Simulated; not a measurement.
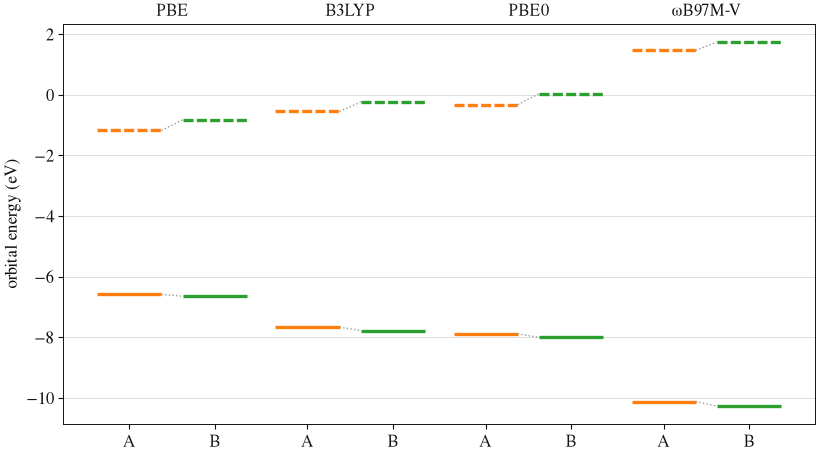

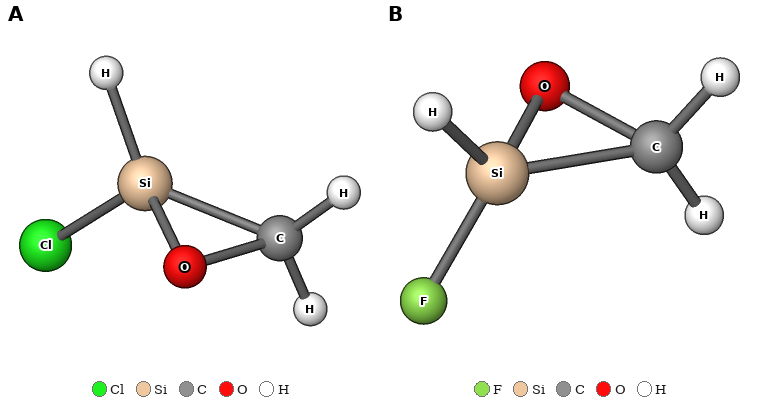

One change: A, CH₃ClOSi (SMILES Cl[Si@@H]1CO1), becomes B, CH₃FOSi (SMILES F[Si@H]1CO1). Cl on Si is replaced by F. HOMO (solid) and LUMO (dashed) computed in def2-TZVPP at PBE0-D4/def2-TZVP geometries, both minima by their frequencies, gas phase. Empty levels above zero depend strongly on the basis.

What does the change do to HOMO and LUMO?

PBE: the HOMO falls by 0.06 eV, the LUMO rises by 0.36 eV, and the separation goes from 5.41 to 5.83 eV. B3LYP: the HOMO falls by 0.12 eV, the LUMO rises by 0.32 eV, and the separation goes from 7.11 to 7.55 eV. PBE0: the HOMO falls by 0.11 eV, the LUMO rises by 0.36 eV, and the separation goes from 7.57 to 8.04 eV. ωB97M-V: the HOMO falls by 0.15 eV, the LUMO rises by 0.28 eV, and the separation goes from 11.59 to 12.02 eV.

Do the functionals agree on the effect?

They agree on the direction for both levels; the HOMO shift lies between −0.15 and −0.06 eV and the LUMO shift between 0.28 and 0.36 eV, while the separations themselves differ by up to 6.2 eV between functionals.
